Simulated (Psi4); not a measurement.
# One shape, several levels: doublet [C5H6]+

Aim: a comparison of 3 runs (U-revPBE/cc-pVDZ, UPBE/cc-pVDZ, UTPSS/cc-pVDZ) of doublet [C5H6]+. 

The calculation is run with Psi4 1.11.

## Step 1: Starting point

[C5H6]+ has 11 atoms, charge +1, and is taken as a doublet. SMILES of the parent species: `C#CC=CC`. Geometry: relaxed at PBE0-D4/def2-TZVP. That shape belongs to the parent species and isn't relaxed for this state.

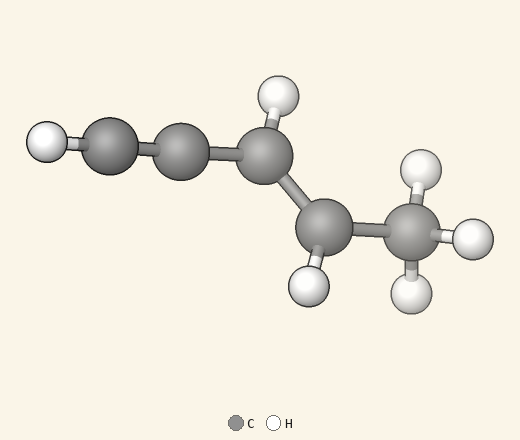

Viewed from a chosen angle; carbon grey, hydrogen white.

## Step 2: Energy and forces at U-revPBE/cc-pVDZ (run 1)

calc.py reads:

```python
import psi4

psi4.set_memory(1600000000)
psi4.set_num_threads(1)
psi4.core.set_output_file('run.log', False)

geom = psi4.geometry("""
1 2
C     -1.516600     1.700600     2.003600
C     -0.739100     1.143700     1.272900
C      0.204200     0.511000     0.426200
C     -0.092900    -0.483100    -0.413900
C      0.889700    -1.151100    -1.304600
H     -2.210500     2.187700     2.646400
H      1.227200     0.877200     0.483800
H     -1.121000    -0.834000    -0.456000
H      1.889700    -0.729500    -1.189400
H      0.593600    -1.055200    -2.354300
H      0.941200    -2.224300    -1.094000
symmetry c1
""")

psi4.set_options({
    'basis': 'cc-pVDZ',
    'reference': 'uks',
    'puream': True,
    'e_convergence': 1e-09,
    'd_convergence': 1e-08,
    'scf_type': 'pk',
    'dft_radial_points': 99,
    'dft_spherical_points': 590,
    'maxiter': 200,
})

energy_value, wavefunction = psi4.gradient('revpbe', molecule=geom, return_wfn=True)
print('gradient / Eh bohr^-1')
print(energy_value.np.round(6))
print(f'energy = {wavefunction.energy():.10f} Eh')
```

Command:

```bash
$ python calc.py
```

run.log:

```text
gradient() will perform analytic gradient computation.

   => Loading Basis Set <=

    Name: CC-PVDZ
    Role: ORBITAL
    Keyword: BASIS

         ---------------------------------------------------------
                                   SCF
                              UKS Reference
                        1 Threads,   1525 MiB Core
         ---------------------------------------------------------

  ==> Geometry <==

    Molecular point group: c1
    Full point group: C1

    Geometry (in Angstrom), charge = 1, multiplicity = 2:

[... 136 lines left out ...]
   @UKS iter SAD:  -193.33797235399251   -1.93338e+02   0.00000e+00
[... 4 lines left out ...]
   @UKS iter   5:  -193.69167426325333   -2.94852e-03   4.27165e-04 DIIS/ADIIS
[... 4 lines left out ...]
   @UKS iter  10:  -193.69279247757493   -4.63310e-07   3.41222e-06 DIIS
[... 4 lines left out ...]
   @UKS iter  15:  -193.69279261628014   -2.51532e-11   1.31697e-08 DIIS
[... 12 lines left out ...]
   @S^2 Expected:                7.500000000E-01
[... 49 lines left out ...]
  @UKS Final Energy:  -193.69279261628080
[... 7 lines left out ...]
    Empirical Dispersion Energy =           0.0000000000000000
[... 27 lines left out ...]
 Dipole Z            :          3.7177625           -3.6999804            0.0177821
[... 60 lines left out ...]
    Exchange Hybrid     =          FALSE
    MP2 Hybrid          =          FALSE

   => Exchange Functionals <=

    1.0000   XC_GGA_X_PBE_R

   => Correlation Functionals <=

    1.0000     XC_GGA_C_PBE

   => LibXC Density Thresholds  <==

    XC_GGA_C_PBE:  1.00E-12
    XC_GGA_X_PBE_R:  1.00E-15

   => Molecular Quadrature <=

    Radial Scheme          =       TREUTLER
    Pruning Scheme         =           NONE
    Nuclear Scheme         =       TREUTLER

    Blocking Scheme        =         OCTREE
    BS radius alpha        =              1
    Pruning alpha          =              1
    Radial Points          =             99
    Spherical Points       =            590
    Total Points           =         604166
    Total Blocks           =           4286
    Max Points             =            256
    Max Functions          =            100
    Weights Tolerance      =       1.00E-15

  -Total Gradient:
     Atom            X                  Y                   Z
    ------   -----------------  -----------------  -----------------
       1        0.043547538604    -0.030959772319    -0.040705177293
       2       -0.064044746121     0.047319016926     0.061522767341
       3       -0.000828870984    -0.059726232721    -0.055162627785
[... 7 lines of this table left out ...]
      11        0.003856032813     0.014136978378    -0.000655638574

	total time  =          8 seconds =       0.13 minutes
```

On the terminal:

```text
gradient / Eh bohr^-1
[[ 0.043548 -0.03096  -0.040705]
 [-0.064045  0.047319  0.061523]
 [-0.000829 -0.059726 -0.055163]
 [ 0.007681  0.05769   0.051414]
 [-0.000107 -0.018125 -0.016793]
 [ 0.011121 -0.008037 -0.01052 ]
 [-0.010811 -0.005393 -0.002024]
 [ 0.011739  0.004532  0.000959]
 [-0.009638 -0.003402 -0.000505]
 [ 0.007484  0.001965  0.01247 ]
 [ 0.003856  0.014137 -0.000656]]
energy = -193.6927926163 Eh
```

It took 47 s on 1 thread of AMD EPYC 9R45 (Zen 5), shared host; peak memory 0.83 GiB.

## Step 3: Energy and gradient at UPBE/cc-pVDZ (run 2)

c5h6.xyz reads:

```xyz
11
C5H6
C     -1.516600     1.700600     2.003600
C     -0.739100     1.143700     1.272900
C      0.204200     0.511000     0.426200
C     -0.092900    -0.483100    -0.413900
C      0.889700    -1.151100    -1.304600
H     -2.210500     2.187700     2.646400
H      1.227200     0.877200     0.483800
H     -1.121000    -0.834000    -0.456000
H      1.889700    -0.729500    -1.189400
H      0.593600    -1.055200    -2.354300
H      0.941200    -2.224300    -1.094000
```

run.py reads:

```python
import psi4

psi4.set_memory(1600000000)
psi4.set_num_threads(1)
psi4.set_output_file('output.dat', False)

with open('c5h6.xyz') as f:
    atoms = ''.join(f.readlines()[2:])
geom = psi4.geometry('1 2\n' + atoms + 'symmetry c1')

options = {'basis': 'cc-pVDZ', 'reference': 'uks', 'puream': True, 'e_convergence': 1e-09, 'd_convergence': 1e-08, 'scf_type': 'pk', 'dft_radial_points': 99, 'dft_spherical_points': 590, 'maxiter': 200}
psi4.set_options(options)

e_tot, wfn = psi4.gradient('pbe', return_wfn=True)
psi4.oeprop(wfn, 'QUADRUPOLE', 'LOWDIN_CHARGES', 'WIBERG_LOWDIN_INDICES')
print('gradient / Eh bohr^-1')
print(e_tot.np.round(6))
print(f'energy = {wfn.energy():.10f} Eh')
```

Command:

```bash
$ python run.py
```

output.dat:

```text
Psi4 1.11 release

gradient() will perform analytic gradient computation.

   => Loading Basis Set <=

    Name: CC-PVDZ
    Role: ORBITAL
    Keyword: BASIS

         ---------------------------------------------------------
                                   SCF
                              UKS Reference
                        1 Threads,   1525 MiB Core
         ---------------------------------------------------------

  ==> Geometry <==

    Molecular point group: c1
    Full point group: C1

    Geometry (in Angstrom), charge = 1, multiplicity = 2:

[... 138 lines left out ...]
   @UKS iter   2:  -193.06850913057266    8.97747e-02   8.22385e-03 DIIS/ADIIS
[... 4 lines left out ...]
   @UKS iter   7:  -193.47504633292036   -5.23463e-05   5.30827e-05 DIIS
[... 4 lines left out ...]
   @UKS iter  12:  -193.47506691796266   -7.12748e-09   2.54249e-07 DIIS
[... 12 lines left out ...]
   @Spin Contamination Metric:   4.160059907E-03
[... 43 lines left out ...]
    Final Occupation by Irrep:
[... 13 lines left out ...]
    DFT Exchange-Correlation Energy =     -28.7197937216135628
[... 27 lines left out ...]
 Dipole Y            :          3.2281134           -3.2732070           -0.0450935
[... 117 lines left out ...]
 Dipole Z            :          3.7059677           -3.6999804            0.0059873
[... 96 lines left out ...]
[... 7 lines of this table left out ...]
   11     0.00557376734621     0.00741835872507     0.00332275379932     0.05443163172903     0.42442893793544

                 6                   7                   8                   9                  10

    1     0.48038907161724     0.01247078285854     0.00154712181227     0.00042117338706     0.00557202208637
    2     0.05258252298169     0.03829556301783     0.00525130677069     0.00084292893939     0.00741625588152
    3     0.00554433114397     0.44131391085102     0.03805089172930     0.00480745966146     0.00332254274387
[... 7 lines of this table left out ...]
   11     0.00010140629070     0.00024211703786     0.00178247909936     0.01874687715556     0.02351620192791

                11

    1     0.00557376734621
    2     0.00741835872507
    3     0.00332275379932
    4     0.05443163172903
    5     0.42442893793544
    6     0.00010140629070
    7     0.00024211703786
    8     0.00178247909936
    9     0.01874687715556
   10     0.02351620192791
   11     0.00000000000000

  Atomic Valences:

 #  #
 Irrep: 1
      1:    4.012032891370184
      2:    4.458293779798578
      3:    4.391979756384195
      4:    4.314330026115369
      5:    4.144337988286611
      6:    1.093922519275956
      7:    1.095546491769700
      8:    1.096058605891121
      9:    1.104376719432083
     10:    1.090506800022756
     11:    1.090501407403777
```

On the terminal:

```text
gradient / Eh bohr^-1
[[ 0.040612 -0.028821 -0.037913]
 [-0.063522  0.047187  0.061256]
 [ 0.001926 -0.058117 -0.054429]
 [ 0.004587  0.056434  0.051102]
 [ 0.002333 -0.020412 -0.019587]
 [ 0.011279 -0.008149 -0.010667]
 [-0.010976 -0.00531  -0.001901]
 [ 0.011805  0.004467  0.000881]
 [-0.009506 -0.003542 -0.00067 ]
 [ 0.007521  0.002128  0.012441]
 [ 0.003942  0.014136 -0.000509]]
energy = -193.4750669187 Eh
```

Run time: 44 s. Hardware: 1 thread of AMD EPYC 9R45 (Zen 5), shared host; peak memory 0.83 GiB.

## Step 4: Energy and forces at UTPSS/cc-pVDZ (run 3)

input.json reads:

```json
{
 "schema_name": "qcschema_input",
 "schema_version": 1,
 "molecule": {
  "schema_name": "qcschema_molecule",
  "schema_version": 2,
  "symbols": ["C", "C", "C", "C", "C", "H", "H", "H", "H", "H", "H"],
  "geometry": [-2.86595864, 3.21366825, 3.78625526, -1.39669658, 2.16127977, 2.40543238, 0.38588207, 0.96565005, 0.80540127, -0.17555556, -0.91292669, -0.78215764, 1.68128933, -2.17526374, -2.4653367, -4.1772396, 4.13415384, 5.00097122, 2.3190719, 1.65766776, 0.9142495, -2.11838299, -1.57603159, -0.86171511, 3.57101546, -1.37855521, -2.24764025, 1.12174143, -1.99403901, -4.44898222, 1.77861023, -4.20331782, -2.06736038],
  "molecular_charge": 1,
  "molecular_multiplicity": 2,
  "fix_symmetry": "c1"
 },
 "driver": "gradient",
 "model": {
  "method": "tpss",
  "basis": "cc-pVDZ"
 },
 "keywords": {
  "reference": "uks",
  "puream": true,
  "e_convergence": 1e-09,
  "d_convergence": 1e-08,
  "scf_type": "pk",
  "dft_radial_points": 99,
  "dft_spherical_points": 590,
  "maxiter": 200
 }
}
```

Command:

```bash
$ psi4 --qcschema input.json -n 1 --memory 1600MB
```

stdout (excerpt; [...] marks lines left out):

```text
[...]
   @UKS iter   2:  -193.48594995103107    2.38414e-02   7.03836e-03 ADIIS/DIIS
[...]
   @UKS iter  14:  -193.78471683708580   -1.25738e-10   4.61363e-08 DIIS
[...]
  -Total Gradient:
     Atom            X                  Y                   Z
    ------   -----------------  -----------------  -----------------
       1        0.038637938653    -0.027401732436    -0.036052088438
       2       -0.059122473918     0.044298852639     0.057365471817
       3       -0.001999825473    -0.059365221205    -0.054504372584
[... 7 lines of this table left out ...]
      11        0.004203140824     0.010715483556    -0.000796611567
[...]
```

Wall time 1.8 min (1 thread of AMD EPYC 9R45 (Zen 5), shared host); peak memory 0.83 GiB.

## Step 5: All runs side by side

| run | level | energy (Eh) | HOMO energy (eV) | LUMO energy (eV) | ⟨S²⟩ | wall time |
| --- | --- | --- | --- | --- | --- | --- |
| 1 | U-revPBE/cc-pVDZ | -193.692793 | -12.57 | -11.63 | 0.755 | 47 s |
| 2 | UPBE/cc-pVDZ | -193.475067 | -12.60 | -11.71 | 0.754 | 44 s |
| 3 | UTPSS/cc-pVDZ | -193.784717 | -12.67 | -11.55 | 0.757 | 1.8 min |

## Step 6: Results

| quantity | value |
| --- | --- |
| run 3: total energy | -193.78472 Eh |
| run 3: HOMO energy (highest over α and β) | -12.67 eV |
| run 3: LUMO energy (lowest over α and β) | -11.55 eV |
| run 3: ⟨S²⟩ | 0.757 |
| run 3: largest force on an atom | 4.810 eV/Å |

In words: Totals of different functionals can't be ranked against each other. All runs together took 3.3 min, the longest 1.8 min.
